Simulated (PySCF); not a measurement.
## Electronic structure of C$_{3}$H$_{11}$BS$_{2}$Si in real space

The calculation's input:

```
{"job": {"kind": "nmr", "xc": "PBE0", "basis": "pcSseg-1"}, "charge": 0, "multiplicity": 1}
C      2.219132     1.986284     0.416000
S      0.781698     1.020033     0.965586
C      1.109296    -0.507258    -0.003718
B      0.116727    -1.741086     0.250762
C     -1.195679    -1.605469     1.076732
S     -1.698903    -1.612922    -0.694767
Si    -2.279349     0.456777    -1.072602
H      2.298274     1.962309    -0.674233
H      3.122473     1.570534     0.860649
H      2.083257     3.006277     0.765149
H      1.122203    -0.199105    -1.052599
H      2.126314    -0.803357     0.264635
H      0.541550    -2.808381     0.005831
H     -1.461970    -0.670844     1.556721
H     -1.648376    -2.458800     1.565049
H     -1.140329     1.362939    -1.094483
H     -2.872436     0.298433    -2.396599
H     -3.232641     0.749953    -0.006885
```

Command:

```sh
OMP_NUM_THREADS=1 python probes_run.py task.json out
```

Geometry: GFN2-xTB.

Theory: PySCF 2.14.0, PBE0/pcSseg-1, SCF density, gas phase, non-relativistic.

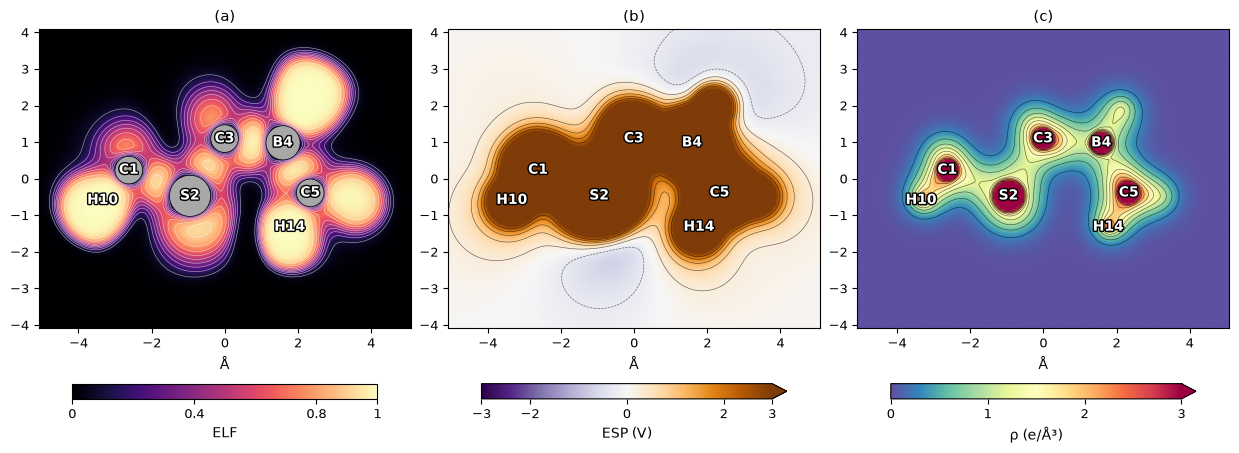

Figure 1. (a) electron localisation function; (b) molecular electrostatic potential; (c) total electron density on the plane of atoms B4, C5 and H14. Grey discs cover the atomic cores in the ELF map.

Q: What do the fields say about this system?

A:
- The section cuts through C, S, B and H sites.
- C–B (1.56 Å): the density is about 1.4 e/Å³ at the midpoint; the ELF peaks at about 0.95 between the atoms, as expected for a covalent bond.
- C–S (1.82 Å): ρ is about 1.2 e/Å³ halfway; the ELF peaks at about 0.90 between the atoms, as expected for localised, covalent bonding.
- C–H (1.09 Å): ρ is about 2 e/Å³ halfway; the ELF climbs to about 1 towards the hydrogen, as it does in any bond to H (a covalent bond by its length).
- C–B (1.60 Å): the density is about 1.3 e/Å³ at the midpoint; the ELF peaks at about 1 between the atoms; localised, covalent bonding.
- The ELF also peaks beside S2, away from the bonds: lone-pair regions.
- In this plane, outside the dense part of the molecule, the potential is most negative (−0.7 V) near S2.

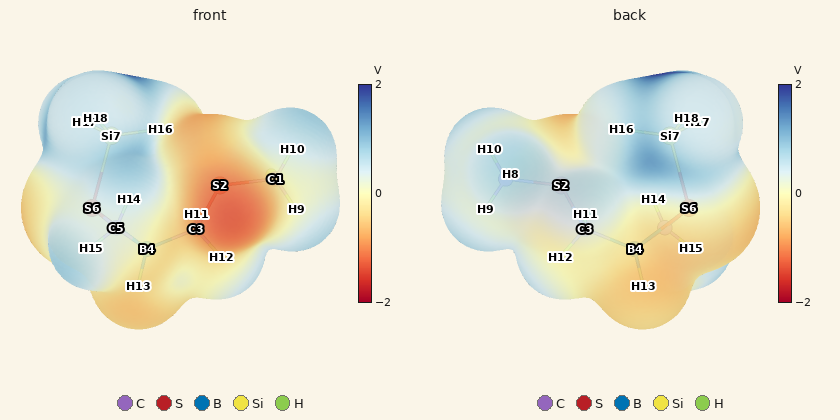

Figure 2. The molecular electrostatic potential painted on the density surface at 0.002 e/bohr³, seen from the front and from behind; red is negative and blue positive.

Q: Which sites attract a positive test charge, and which a negative one?

A: A positive charge is drawn to the negative regions and a negative charge to the positive ones. The most negative region (about −1.3 V) lies over S2, the most positive (about +1.8 V) over Si7.

Q: What dipole moment does the calculation give?

A: Its dipole moment is 1.93 D.

Time and hardware: the PBE0/pcSseg-1 NMR shielding run behind this (18 atoms in its input) took 83 s on one thread of Arm Neoverse N1, with a peak memory of 0.87 GiB. The host was shared with other jobs.
